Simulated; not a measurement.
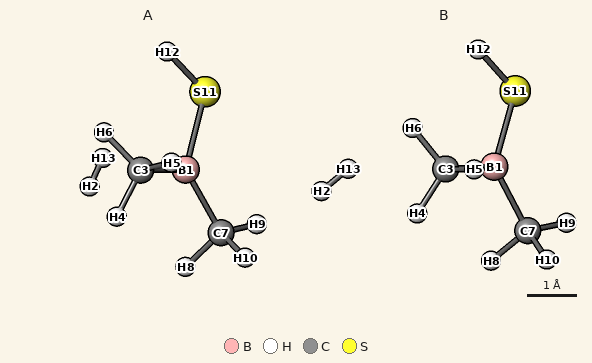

Two geometries of C$_{2}$H$_{9}$BS, drawn at one scale. One is the start of a relaxation, the other its converged end. Style: ball-and-stick. Shown from a free direction.

Method: RHF/6-31G* in the program. Settings: no spin polarisation; force threshold 0.03 eV/Å; at most 50 steps.

Q: Which one is relaxed?

A: Structure B is the relaxed one. The run was meant to prepare an end point of a later path (reaction) calculation, from a guessed geometry; whether the relaxed structure still is that end point isn't judged here. H2 moves most after the best rigid fit: 1.63 Å. By element the largest moves are H 1.63 Å, S 0.37 Å, B 0.32 Å, C 0.28 Å. Among the contacts that change: B1–S11 1.866 → 1.821 Å, H2–H13 0.702 → 0.730 Å. After 15 geometry steps the energy has fallen by 32.6 kJ/mol. The largest force component goes from 1.3 to 0.025 eV/Å. The forces were under the threshold at step 8 (counted from 0), but the run went on from there.

Limits of the set-up: the start holds two separate molecules, 2.4 Å apart at their closest, whose relative position is a soft coordinate and is computed without a dispersion correction; Hartree-Fock leaves out electron correlation.

The run behind this (13 atoms in its input) took 34 s of wall time on one thread of Arm Neoverse V1, with a peak memory of 0.15 GiB. Command: `dft run input.yaml --threads 1 --pin off --max-ram 2048MiB --backend cpu --events-out ev --progress --plain --runs-dir out`. The host was shared, and the program was a development build.
